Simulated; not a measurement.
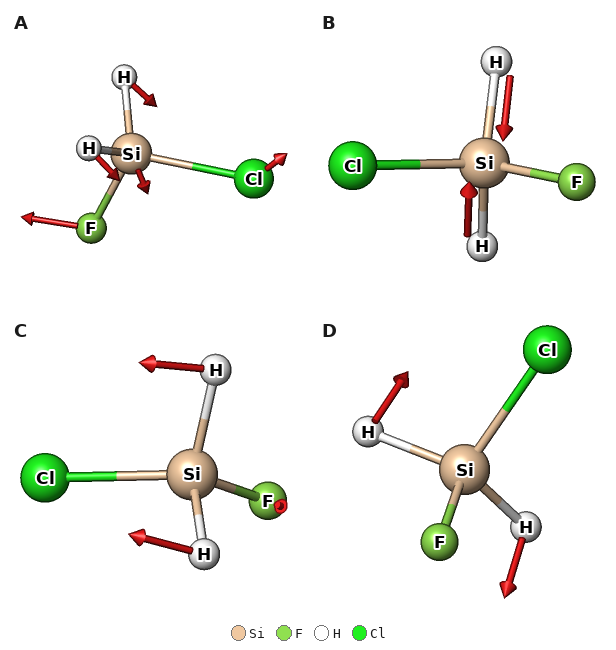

4 normal modes of one molecule or complex, as arrows. Harmonic vibrations computed with RKS PBE0-D4/def2-TZVP at a stationary point of the same level.

**Match the panels to the wavenumbers 248 cm⁻¹, 728 cm⁻¹, 884 cm⁻¹, 2274 cm⁻¹.**

A: 248 cm⁻¹, Cl–Si–F bending
B: 2274 cm⁻¹, in-phase stretching of 2 Si–H bonds
C: 884 cm⁻¹
D: 728 cm⁻¹, F–Si–H bending

Time and hardware: the PBE0-D4/def2-TZVP vibrational analysis behind this (5 atoms in its input) took 34 s (wall time) on 3 threads of Intel Xeon at 2.3 GHz. The host was shared, and the program was a development build.
